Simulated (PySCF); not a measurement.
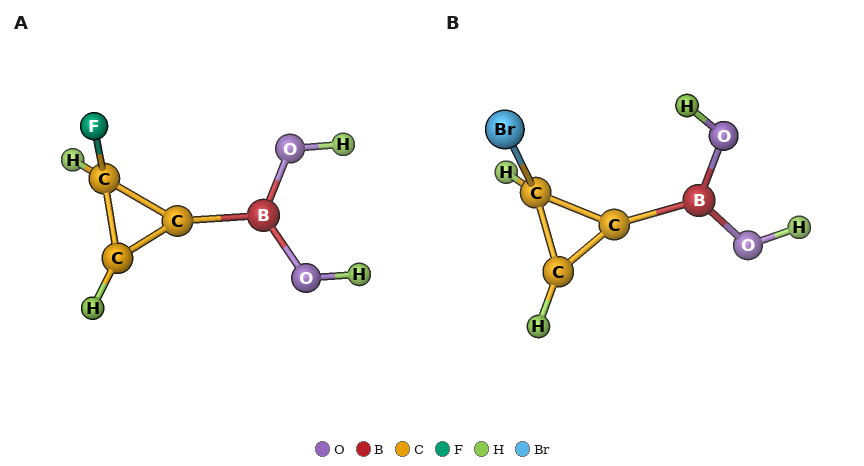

Two related species, optimised with GFN2-xTB; properties computed with PySCF 2.14.0. Both: charge 0, singlet.

What are A and B?

Answer. A is C3H4BFO2 (OB(O)C1=C[C@H]1F), B is C3H4BBrO2 (OB(O)C1=C[C@H]1Br).

Compare them. With CAM-B3LYP/def2-SVPD: dipole moment (D), HOMO–LUMO gap (eV), HOMO energy (Kohn–Sham orbital) (eV), lowest vertical singlet excitation (eV), mean static polarisability (bohr³). With GFN2-xTB: mean B–C length (Å), mean B–O length (Å).

| quantity | A | B |
| --- | --- | --- |
| dipole moment (D) | 4.10 | 1.58 |
| HOMO–LUMO gap (eV) | 9.35 | 8.81 |
| HOMO energy (Kohn–Sham orbital) (eV) | −9.38 | −8.96 |
| lowest vertical singlet excitation (eV) | 5.21 | 5.38 |
| mean static polarisability (bohr³) | 54.9 | 76.8 |
| mean B–C length (Å) | 1.549 | 1.555 |
| mean B–O length (Å) | 1.352 | 1.349 |

Each is one conformer, and no frequency run is at hand to confirm it as a minimum.

The geometry is semi-empirical. Around B, Br such bond lengths and angles can be off by a tenth of an ångström or more and by several degrees, and values that hang on the shape move with them.

Timing: of two timed runs behind this (TDDFT CAM-B3LYP/def2-SVPD; inputs of 11 atoms), the shorter took 57 s of wall time and the longer 75 s, on one thread of Arm Neoverse N1. The hosts were shared with other jobs.
